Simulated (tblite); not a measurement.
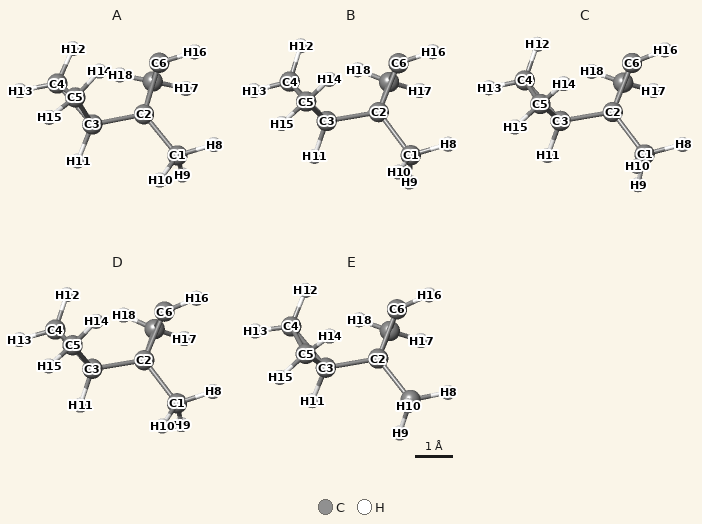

5 geometries from one relaxation of C7H11 (multiplicity 2), in shuffled order. The picture is a ball-and-stick view, seen from a free direction.

These are results of GFN2-xTB geometry optimisation, gas phase (tblite 0.8.0), not measurements. 

Put them in the order of the run, from the start to the converged end.

A, D, B, C, E. They are steps 0, 21, 40, 46, 80, at +11.7 kcal/mol, +1.60 kcal/mol, +0.88 kcal/mol, +0.37 kcal/mol relative to the last. After 80 geometry steps the energy has fallen by 11.7 kcal/mol. The largest move after the best rigid fit is that of an H atom, 0.88 Å. Largest moves by element: H 0.88 Å, C 0.28 Å. Near-neighbour distances that change, for instance: C–H 1.139 → 1.080 Å, C–C 1.504 → 1.464 Å, C–C 1.483 → 1.518 Å, C–H 1.099 → 1.070 Å. Bond angles that change, for instance: C–C–H 122.5° → 130.1°, C–C–H 124.1° → 130.8°, H–C–H 119.5° → 114.0°. Groups turn about C–C by about 40°, C–C by about 20°.

The GFN2-xTB geometry optimisation behind this (18 atoms in its input) needed 0.47 s of wall time on one thread of Arm Neoverse V1, with a peak memory of 0.18 GiB. The host was shared with other jobs.
